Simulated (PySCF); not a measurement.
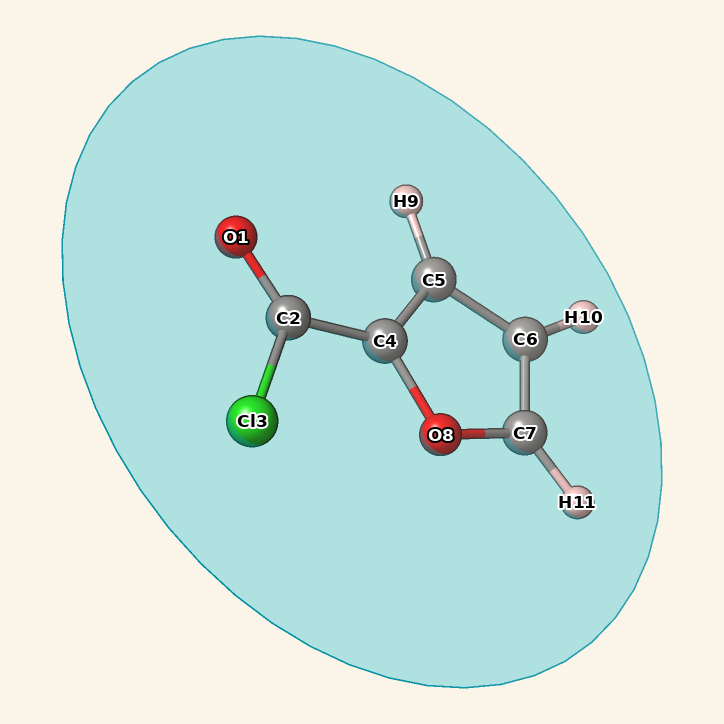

A disc through the centre of mass is drawn in. Distant atoms are faded towards the background colour. The geometry was computed by an optimisation with PBE0-D3(BJ)/def2-TZVP. No frequency run is at hand to confirm it as a minimum.

**Is the plane of the disc a mirror plane of the structure?**

Yes. The reflection leaves O1, C2, Cl3, C4, C5, C6, C7, O8, H9, H10, H11 in place. The point group is Cs.

Run time: the PBE0-D3(BJ)/def2-TZVP geometry optimisation behind this (11 atoms in its input) took 6 min (wall time) on one thread of Arm Neoverse V2, with a peak memory of 1.5 GiB. The host was shared, so the time is rough.
